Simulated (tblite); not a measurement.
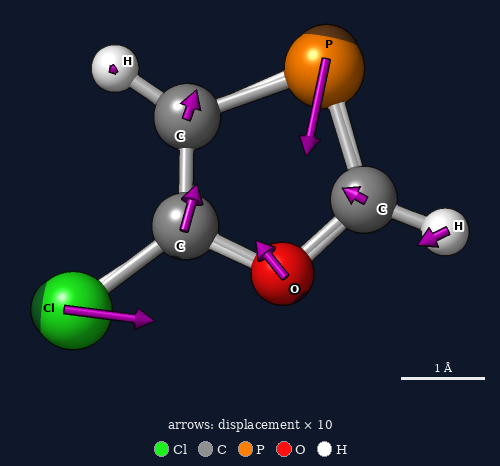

This is a relaxation of C₃H₂ClOP. The starting structure is drawn faded, the final one solid; purple arrows show the displacements, 10 times their true length. The two geometries are superimposed by the best rigid fit.

The picture is a ball-and-stick view, seen at a tilt.

These are results of GFN2-xTB geometry optimisation, gas phase (tblite 0.8.0), not measurements. 

Describe the change and its energy.

The P atom moves most after the best rigid fit: 0.12 Å. Largest moves by element: P 0.12 Å, Cl 0.11 Å, C 0.06 Å, O 0.06 Å, H 0.04 Å. Near-neighbour distances that change, for instance: C–P 1.841 → 1.708 Å, C–P 1.863 → 1.769 Å, C–O 1.374 → 1.332 Å, C–Cl 1.744 → 1.709 Å. Among the angles between lasting bonds that change: P–C–H 119.1° → 125.8°, Cl–C–O 121.3° → 115.8°, C–P–C 82.0° → 87.3°. After 19 geometry steps the energy has fallen by 12.4 kcal/mol.

The GFN2-xTB geometry optimisation behind this (8 atoms in its input) took 0.08 s (wall time) on one thread of Arm Neoverse V2, with a peak memory of 0.18 GiB. The host was shared with other jobs, which can slow a run.
